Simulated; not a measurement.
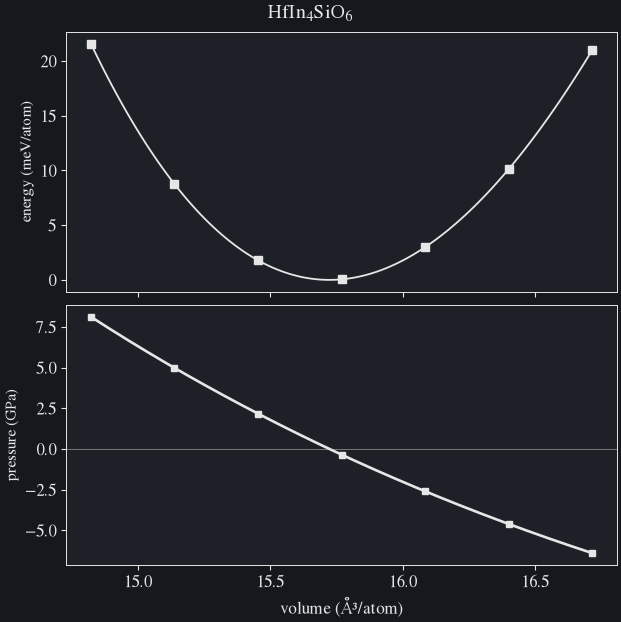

The figure shows the energy and pressure against volume for HfIn₄SiO₆, space group C2 (No. 5) (cell built by us, not taken from a database).

The given structure:
```
Hf In Si O
1.0
     2.71585   -4.70357    0.00833
     2.71585    4.70357    0.00833
    -1.87915    0.00000    7.40127
Hf In Si O
1 4 1 6
Direct
  0.78835 0.21165 0.00000
  0.62175 0.37825 0.50000
  0.45502 0.54498 0.00000
  0.28407 0.71593 0.50000
  0.95814 0.04186 0.50000
  0.12168 0.87832 0.00000
  0.06219 0.11415 0.86666
  0.88585 0.93781 0.13334
  0.79490 0.53784 0.86663
  0.46216 0.20510 0.13337
  0.15352 0.62879 0.13333
  0.37121 0.84648 0.86667
```

Method: all-electron LAPW DFT, no spin polarisation; energies at scaled volumes of the given cell, shape and fractions fixed, counted from the fit's minimum, third-order Birch-Murnaghan fit. Level: PBE.

```tsv
setting	value
k mesh	4×4×3
occupations	Fermi–Dirac
smearing width	0.05 eV
potentials	all electron LAPW, scalar relativistic
program settings	basis error eV/atom 0.003
```

Give the fitted equation-of-state parameters.

A third-order Birch–Murnaghan fit gives V0 = 15.72 Å³/atom, B0 = 120 GPa and B′ = 4.5.

What does the pressure do across the range?

It falls from 8.12 GPa at volume 14.82 Å³/atom to −6.40 GPa at 16.72 Å³/atom, and changes sign near 15.73 Å³/atom.

Limits of the calculation: shape and atomic fractions are frozen while scaling, which makes layered, chain and framework solids too stiff.

The PBE equation of state behind this (12 atoms in its input) took 3.1 min of wall time on 8 threads of Intel Xeon 6975P-C (Granite Rapids). The host was shared with other jobs. The program was a development build.
